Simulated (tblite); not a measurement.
# Run report: C$_{2}$H$_{7}$N$_{3}$Si$_{2}$, geometry relaxation

- system: C$_{2}$H$_{7}$N$_{3}$Si$_{2}$, SMILES N#C[Si@@H]1CN[SiH2]N1
- method: GFN2-xTB geometry optimisation, gas phase (tblite 0.8.0)

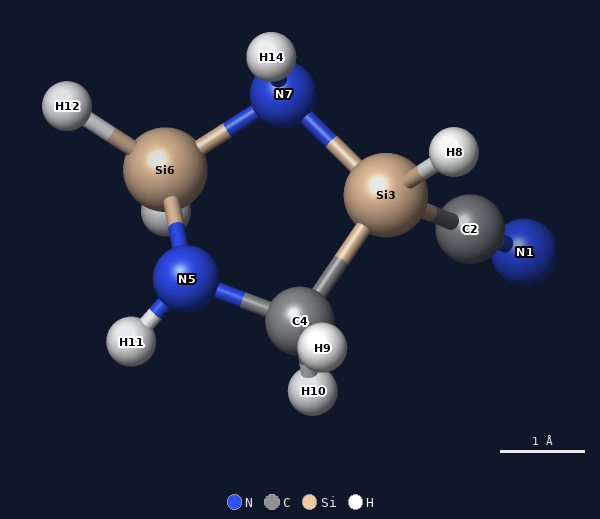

Figure 1. The structure as given in the input (ball-and-stick view, seen at a tilt; atoms are numbered from 1 in the order of the input). Bond lengths as drawn: C–H 1.09 to 1.10 Å, C–N 1.17 to 1.46 Å, C–Si 1.88 to 1.92 Å, H–N 1.01 to 1.03 Å, H–Si 1.46 to 1.48 Å and N–Si 1.71 to 1.75 Å.

## The input
```
{"job": {"xc": "GFN2-xTB", "basis": "xTB", "kind": "relax"}, "charge": 0, "multiplicity": 1}
N      3.493200    -0.842600    -0.684000
C      2.492700    -0.613600    -0.120900
Si     0.889100    -0.302000     0.799500
C     -0.556500    -1.252300    -0.024300
N     -1.485600    -0.181600    -0.362600
Si    -0.785500     1.361000    -0.565800
N      0.332200     1.351100     0.726300
H      0.973000    -0.617900     2.247000
H     -1.014800    -1.968500     0.680300
H     -0.209400    -1.793900    -0.901900
H     -2.039200    -0.430800    -1.189400
H     -1.797700     2.402200    -0.348700
H     -0.076600     1.387500    -1.842800
H     -0.215500     1.501200     1.565300
```

The first line tells a small driver script what to run in tblite; the rest is the geometry in Å.

Run on 1 CPU thread, shared host.

Launch command:
```bash
OMP_NUM_THREADS=1 python <driver script> task.json out
```

## What the program printed
```
step      E/eV     max force
  0    -545.79708    3.023
  1    -545.67621    9.467
  2    -545.93180    1.118
  3    -545.96323    0.550
  4    -546.01113    0.835
  5    -546.08733    0.947
  6    -546.13495    0.775
  7    -546.19347    0.433
  8    -546.22399    0.318
  9    -546.24370    0.396
 10    -546.26066    0.397
 11    -546.27883    0.313
 12    -546.29439    0.304
 13    -546.30323    0.412
 14    -546.31122    0.273
 15    -546.31883    0.208
 16    -546.32807    0.237
 17    -546.33657    0.225
 18    -546.34286    0.222
 19    -546.34846    0.208
 20    -546.35581    0.229
 21    -546.36642    0.351
 22    -546.37735    0.496
 23    -546.38042    1.096
 24    -546.39724    0.271
 25    -546.40284    0.185
 26    -546.41183    0.208
 27    -546.41843    0.271
 28    -546.42544    0.164
 29    -546.42878    0.133
 30    -546.43060    0.156
 31    -546.43277    0.164
 32    -546.43585    0.164
 33    -546.43869    0.291
 34    -546.44130    0.195
 35    -546.44382    0.101
 36    -546.44595    0.103
 37    -546.44728    0.105
 38    -546.44916    0.104
 39    -546.45024    0.091
 40    -546.45141    0.085
 41    -546.45287    0.112
 42    -546.45467    0.125
 43    -546.45657    0.123
 44    -546.45858    0.104
 45    -546.46067    0.131
 46    -546.46286    0.182
 47    -546.46509    0.184
 48    -546.46714    0.152
 49    -546.46904    0.101
 50    -546.47116    0.112
 51    -546.47336    0.110
 52    -546.47524    0.141
 53    -546.47718    0.139
 54    -546.47925    0.130
 55    -546.48098    0.144
 56    -546.48233    0.158
 57    -546.48324    0.190
 58    -546.48419    0.146
 59    -546.48568    0.066
 60    -546.48731    0.080
 61    -546.48860    0.053
 62    -546.48906    0.055
 63    -546.48932    0.098
 64    -546.48962    0.045
 65    -546.49010    0.055
 66    -546.49061    0.085
 67    -546.49085    0.048
 68    -546.49101    0.032
 69    -546.49113    0.034
 70    -546.49132    0.046
 71    -546.49157    0.053
 72    -546.49179    0.036
 73    -546.49193    0.026
 74    -546.49199    0.029
 75    -546.49206    0.036
 76    -546.49214    0.037
 77    -546.49221    0.018
 78    -546.49225    0.016
 79    -546.49229    0.027
 80    -546.49235    0.034
 81    -546.49243    0.053
 82    -546.49253    0.035
 83    -546.49262    0.030
 84    -546.49268    0.024
 85    -546.49275    0.034
 86    -546.49285    0.053
 87    -546.49300    0.053
 88    -546.49319    0.040
 89    -546.49340    0.044
 90    -546.49366    0.057
 91    -546.49400    0.087
 92    -546.49434    0.079
 93    -546.49460    0.042
 94    -546.49479    0.038
 95    -546.49497    0.056
 96    -546.49520    0.069
 97    -546.49543    0.044
 98    -546.49558    0.037
 99    -546.49570    0.043
100    -546.49581    0.042
101    -546.49596    0.022
102    -546.49606    0.023
103    -546.49619    0.035
104    -546.49629    0.031
105    -546.49640    0.034
106    -546.49649    0.029
107    -546.49658    0.028
108    -546.49668    0.049
109    -546.49679    0.030
110    -546.49691    0.030
111    -546.49701    0.030
112    -546.49711    0.030
113    -546.49722    0.027
114    -546.49733    0.021
115    -546.49744    0.029
116    -546.49757    0.055
117    -546.49770    0.064
118    -546.49780    0.039
119    -546.49785    0.016
120    -546.49788    0.015
121    -546.49791    0.023
122    -546.49797    0.035
123    -546.49803    0.042
124    -546.49809    0.033
125    -546.49814    0.017
126    -546.49817    0.020
127    -546.49821    0.027
128    -546.49824    0.020
129    -546.49827    0.018
130    -546.49829    0.014
131    -546.49830    0.009
132    -546.49831    0.009
133    -546.49831    0.008
134    -546.49832    0.007
135    -546.49832    0.006
136    -546.49833    0.006
137    -546.49833    0.006
138    -546.49834    0.005
139    -546.49834    0.006
140    -546.49834    0.003
141    -546.49835    0.001
```

## Trajectory as extended XYZ (Å, eV, eV/Å), 12 frames, from step=0 to step=141
```
14
Properties=species:S:1:pos:R:3:forces:R:3 step=0 energy=-545.79708
N     3.4932   -0.8426   -0.6840   -2.5880   0.5690   1.4550
C     2.4927   -0.6136   -0.1209    2.2970  -0.3910  -1.3380
Si    0.8891   -0.3020    0.7995    0.3070  -0.2840   0.9620
C    -0.5565   -1.2523   -0.0243    0.3170   0.2490   0.4960
N    -1.4856   -0.1816   -0.3626   -0.8300  -1.0100  -1.1660
Si   -0.7855    1.3610   -0.5658   -0.8090   1.0220  -1.1400
N     0.3322    1.3511    0.7263    0.5920  -0.5190   0.8090
H     0.9730   -0.6179    2.2470    0.2360  -0.0400  -0.3560
H    -1.0148   -1.9685    0.6803   -0.0300   0.1890  -0.3780
H    -0.2094   -1.7939   -0.9019   -0.1040  -0.1640  -0.1200
H    -2.0392   -0.4308   -1.1894   -0.1240  -0.1460   0.7310
H    -1.7977    2.4022   -0.3487    0.1660  -0.2150  -0.0700
H    -0.0766    1.3875   -1.8428    0.1790   0.3300  -0.0190
H    -0.2155    1.5012    1.5653    0.3900   0.4090   0.1320
14
Properties=species:S:1:pos:R:3:forces:R:3 step=12 energy=-546.29439
N     3.3850   -0.7928   -0.6462    0.0480   0.0340   0.0010
C     2.4289   -0.5871   -0.0499   -0.1750  -0.0070  -0.0050
Si    0.8290   -0.3615    0.9100    0.1460   0.0410  -0.0580
C    -0.5521   -1.2794   -0.0596    0.1460   0.0930   0.1540
N    -1.4356   -0.2410   -0.5573    0.0030  -0.1010   0.0410
Si   -0.8263    1.3583   -0.6409    0.0030  -0.0590   0.1400
N     0.2527    1.2524    0.7364    0.1320  -0.2450  -0.1210
H     1.1348   -0.7392    2.2843   -0.1190  -0.0310   0.0560
H    -1.1170   -1.9443    0.6096    0.1010  -0.0580  -0.2810
H    -0.1314   -1.8599   -0.8963   -0.1400  -0.0740   0.2550
H    -2.2104   -0.6100   -1.0787   -0.0820   0.1040  -0.1570
H    -1.8207    2.3764   -0.3822   -0.2260   0.0510   0.0400
H     0.0027    1.6382   -1.8090    0.0790   0.0500  -0.1030
H     0.0597    1.7894    1.5578    0.0850   0.2010   0.0380
14
Properties=species:S:1:pos:R:3:forces:R:3 step=25 energy=-546.40284
N     3.3592   -0.7266   -0.6430   -0.1060   0.0270   0.0360
C     2.3921   -0.6024   -0.0391    0.1380  -0.0790   0.0940
Si    0.8133   -0.4028    0.9592   -0.0560   0.0530   0.0030
C    -0.5494   -1.2964   -0.0408   -0.0150   0.0570  -0.0730
N    -1.3925   -0.2561   -0.5944   -0.0580   0.0480   0.0280
Si   -0.8562    1.3659   -0.6080    0.0430  -0.0110  -0.0040
N     0.2264    1.1953    0.7540   -0.0330   0.0980   0.0930
H     1.0121   -0.8067    2.3505    0.0160   0.0250  -0.0750
H    -1.1529   -1.9693    0.5801    0.0530   0.0260  -0.0670
H    -0.1025   -1.8979   -0.8426   -0.0500  -0.0760   0.0350
H    -2.1570   -0.5729   -1.1651    0.0340  -0.1320  -0.0490
H    -1.9836    2.2551   -0.3396    0.0830  -0.0050   0.0410
H    -0.0359    1.7572   -1.7708   -0.1190   0.0360   0.0560
H     0.4262    1.9572    1.3774    0.0710  -0.0670  -0.1180
14
Properties=species:S:1:pos:R:3:forces:R:3 step=38 energy=-546.44916
N     3.3498   -0.7102   -0.5923    0.0500  -0.0260   0.0460
C     2.4058   -0.6345    0.0534   -0.0340  -0.0120  -0.0010
Si    0.7881   -0.4175    0.9811    0.0730   0.0670  -0.0320
C    -0.5498   -1.2990   -0.0480   -0.0020  -0.0180  -0.0090
N    -1.3908   -0.2689   -0.6225   -0.0290  -0.0010  -0.0100
Si   -0.9084    1.3691   -0.5775    0.0070   0.0130   0.0340
N     0.2019    1.1786    0.7578    0.0190  -0.0200  -0.0420
H     0.9452   -0.8103    2.3767    0.0030   0.0000   0.0220
H    -1.1514   -1.9678    0.5751   -0.0730  -0.0020  -0.0060
H    -0.1069   -1.9209   -0.8330    0.0430  -0.0280  -0.0260
H    -2.0638   -0.6128   -1.2853   -0.0550  -0.0240  -0.0280
H    -2.0196    2.2399   -0.2045   -0.0030  -0.0300   0.0400
H    -0.1669    1.8732   -1.7410   -0.0340   0.0130  -0.0560
H     0.6662    1.9805    1.1378    0.0350   0.0670   0.0680
14
Properties=species:S:1:pos:R:3:forces:R:3 step=51 energy=-546.47336
N     3.4774   -0.8236   -0.3849    0.0400  -0.0280  -0.0120
C     2.4572   -0.6963    0.1208    0.0840  -0.0280  -0.0290
Si    0.7993   -0.4081    0.9356   -0.0660  -0.0060   0.0680
C    -0.5576   -1.2921   -0.0718    0.0630  -0.0120  -0.0240
N    -1.3699   -0.2632   -0.6894   -0.0150  -0.0620   0.0400
Si   -0.9701    1.3938   -0.5564   -0.0190  -0.0890  -0.0470
N     0.2797    1.1969    0.6444    0.0520   0.0930  -0.0090
H     0.9265   -0.7493    2.3504   -0.0340  -0.0250   0.0330
H    -1.1826   -1.9481    0.5488    0.0410   0.1020  -0.0030
H    -0.1076   -1.9345   -0.8385   -0.0100  -0.0150  -0.0200
H    -2.0404   -0.6219   -1.3483   -0.0420   0.0650   0.0140
H    -2.0317    2.2010    0.0457   -0.0350   0.0010  -0.0420
H    -0.4324    1.9482   -1.8071   -0.0200   0.0560   0.0650
H     0.7516    1.9967    1.0285   -0.0390  -0.0520  -0.0340
14
Properties=species:S:1:pos:R:3:forces:R:3 step=64 energy=-546.48962
N     3.5739   -0.9477   -0.2241   -0.0310  -0.0090   0.0120
C     2.5244   -0.7544    0.1935   -0.0130   0.0010   0.0120
Si    0.8240   -0.3940    0.8998    0.0070   0.0180  -0.0320
C    -0.5342   -1.2815   -0.1032    0.0040  -0.0060  -0.0150
N    -1.3443   -0.2633   -0.7374   -0.0020   0.0140   0.0010
Si   -1.0219    1.3995   -0.5390    0.0000   0.0420   0.0160
N     0.3536    1.2095    0.5211   -0.0130   0.0160   0.0140
H     0.8554   -0.7294    2.3265    0.0010   0.0150  -0.0070
H    -1.1577   -1.9019    0.5515    0.0050  -0.0040  -0.0050
H    -0.1103   -1.9526   -0.8577    0.0170  -0.0160  -0.0150
H    -2.0632   -0.6140   -1.3474    0.0020  -0.0180   0.0240
H    -2.0824    2.1249    0.1689   -0.0130  -0.0170   0.0250
H    -0.6361    2.0889   -1.7737    0.0360  -0.0170  -0.0040
H     0.8179    2.0154    0.8990    0.0000  -0.0190  -0.0250
14
Properties=species:S:1:pos:R:3:forces:R:3 step=76 energy=-546.49214
N     3.5810   -0.9870   -0.1839   -0.0340   0.0020   0.0140
C     2.5289   -0.7666    0.2131    0.0210  -0.0060  -0.0130
Si    0.8240   -0.3832    0.8900    0.0030  -0.0090   0.0000
C    -0.5249   -1.2773   -0.1187   -0.0010  -0.0060  -0.0070
N    -1.3364   -0.2611   -0.7543   -0.0070   0.0000   0.0100
Si   -1.0380    1.4033   -0.5289    0.0180   0.0000  -0.0110
N     0.3547    1.2181    0.5077    0.0070   0.0060   0.0020
H     0.8392   -0.7052    2.3202   -0.0010   0.0040   0.0040
H    -1.1459   -1.9004    0.5356    0.0020  -0.0030  -0.0060
H    -0.0985   -1.9478   -0.8735    0.0140   0.0040  -0.0040
H    -2.0785   -0.6173   -1.3323    0.0050   0.0010   0.0100
H    -2.0993    2.0931    0.2124   -0.0110   0.0110  -0.0040
H    -0.6532    2.1065   -1.7562   -0.0150  -0.0020   0.0050
H     0.8462    2.0245    0.8468    0.0000  -0.0030  -0.0010
14
Properties=species:S:1:pos:R:3:forces:R:3 step=89 energy=-546.49340
N     3.5652   -1.0226   -0.1778    0.0130   0.0010   0.0020
C     2.5210   -0.7799    0.2262   -0.0100  -0.0070   0.0080
Si    0.8198   -0.3778    0.9005   -0.0040   0.0070  -0.0030
C    -0.5119   -1.2739   -0.1297    0.0080  -0.0200   0.0170
N    -1.3573   -0.2599   -0.7242    0.0160  -0.0170   0.0360
Si   -1.0407    1.4054   -0.5264   -0.0110  -0.0140   0.0170
N     0.3601    1.2228    0.5008   -0.0220  -0.0340  -0.0170
H     0.8275   -0.6781    2.3369   -0.0070  -0.0060  -0.0330
H    -1.1114   -1.9399    0.5008   -0.0190   0.0070   0.0140
H    -0.0646   -1.9076   -0.9049    0.0020   0.0260  -0.0260
H    -2.0961   -0.6195   -1.3042    0.0060   0.0120  -0.0010
H    -2.1052    2.1024    0.2049    0.0100  -0.0050   0.0050
H    -0.6668    2.1025   -1.7588    0.0160   0.0090  -0.0220
H     0.8596    2.0258    0.8338   -0.0010   0.0410   0.0020
14
Properties=species:S:1:pos:R:3:forces:R:3 step=102 energy=-546.49606
N     3.5570   -1.0783   -0.1547    0.0020   0.0060   0.0080
C     2.5183   -0.8046    0.2437    0.0060   0.0120   0.0140
Si    0.8208   -0.3647    0.9033   -0.0030  -0.0080  -0.0180
C    -0.4937   -1.2677   -0.1413   -0.0190  -0.0100  -0.0080
N    -1.4088   -0.2615   -0.6414   -0.0040  -0.0150  -0.0010
Si   -1.0469    1.4039   -0.5256   -0.0060  -0.0120  -0.0140
N     0.3715    1.2321    0.4777    0.0060   0.0170   0.0070
H     0.8006   -0.6521    2.3402    0.0090  -0.0090  -0.0020
H    -1.0481   -1.9998    0.4566    0.0130   0.0110  -0.0110
H    -0.0345   -1.8238   -0.9687   -0.0080   0.0140   0.0140
H    -2.1152   -0.6210   -1.2618   -0.0010   0.0130   0.0110
H    -2.1010    2.1158    0.2015   -0.0030   0.0090  -0.0040
H    -0.6693    2.0762   -1.7745    0.0000  -0.0090   0.0110
H     0.8486    2.0450    0.8228    0.0070  -0.0190  -0.0070
14
Properties=species:S:1:pos:R:3:forces:R:3 step=115 energy=-546.49744
N     3.5809   -1.0719   -0.1094    0.0200   0.0060  -0.0060
C     2.5311   -0.7990    0.2586   -0.0280   0.0070   0.0050
Si    0.8217   -0.3673    0.8925   -0.0030  -0.0150   0.0150
C    -0.4984   -1.2660   -0.1502    0.0140   0.0110  -0.0070
N    -1.4351   -0.2598   -0.6098    0.0090  -0.0070   0.0130
Si   -1.0524    1.4037   -0.5245    0.0050  -0.0160   0.0120
N     0.3735    1.2312    0.4689    0.0060  -0.0240   0.0100
H     0.8064   -0.6722    2.3278   -0.0130   0.0170  -0.0180
H    -1.0315   -2.0212    0.4374    0.0050   0.0210  -0.0090
H    -0.0427   -1.7937   -0.9976   -0.0060   0.0000   0.0020
H    -2.1471   -0.6138   -1.2266   -0.0140  -0.0060   0.0020
H    -2.1030    2.1327    0.1896    0.0050   0.0020   0.0040
H    -0.6678    2.0555   -1.7804    0.0020   0.0110  -0.0210
H     0.8636    2.0414    0.8015   -0.0010  -0.0070  -0.0030
14
Properties=species:S:1:pos:R:3:forces:R:3 step=128 energy=-546.49824
N     3.5975   -1.0536   -0.0806    0.0150  -0.0040  -0.0080
C     2.5376   -0.7997    0.2719   -0.0150   0.0110   0.0080
Si    0.8209   -0.3745    0.8871   -0.0080  -0.0040   0.0030
C    -0.4970   -1.2666   -0.1619   -0.0060   0.0000  -0.0020
N    -1.4475   -0.2596   -0.5904    0.0060   0.0050   0.0010
Si   -1.0507    1.4020   -0.5241   -0.0090  -0.0030   0.0020
N     0.3815    1.2247    0.4586    0.0060  -0.0020  -0.0060
H     0.7826   -0.6683    2.3230    0.0030  -0.0040   0.0070
H    -1.0186   -2.0353    0.4173    0.0010   0.0020  -0.0040
H    -0.0463   -1.7755   -1.0235   -0.0020   0.0030   0.0010
H    -2.1764   -0.6122   -1.1886    0.0030   0.0010   0.0010
H    -2.0916    2.1413    0.1941    0.0100  -0.0050  -0.0020
H    -0.6741    2.0453   -1.7888    0.0010  -0.0030   0.0040
H     0.8815    2.0317    0.7838   -0.0040   0.0040  -0.0050
14
Properties=species:S:1:pos:R:3:forces:R:3 step=141 energy=-546.49835
N     3.5973   -1.0482   -0.0776    0.0000   0.0000   0.0000
C     2.5373   -0.7969    0.2768    0.0010  -0.0010   0.0000
Si    0.8187   -0.3759    0.8893   -0.0010   0.0000   0.0000
C    -0.4978   -1.2670   -0.1626    0.0010  -0.0010   0.0000
N    -1.4496   -0.2598   -0.5877    0.0000   0.0000   0.0000
Si   -1.0507    1.4011   -0.5234    0.0000   0.0000   0.0000
N     0.3858    1.2230    0.4528   -0.0010   0.0000  -0.0010
H     0.7774   -0.6705    2.3252    0.0000   0.0000   0.0010
H    -1.0186   -2.0388    0.4128    0.0000   0.0000   0.0000
H    -0.0458   -1.7712   -1.0260    0.0000  -0.0010   0.0000
H    -2.1779   -0.6120   -1.1868    0.0000   0.0010   0.0000
H    -2.0862    2.1417    0.1997   -0.0010   0.0000   0.0010
H    -0.6774    2.0433   -1.7893    0.0010   0.0000  -0.0010
H     0.8868    2.0307    0.7746    0.0000   0.0000   0.0000
```

## Key numbers

- outcome: converged
- total energy: −546.4983 eV
- wall time: 0.78 s
- peak memory: 0.18 GiB

Hardware: one thread of Intel Xeon Platinum 8581C. The machine was shared with other jobs.
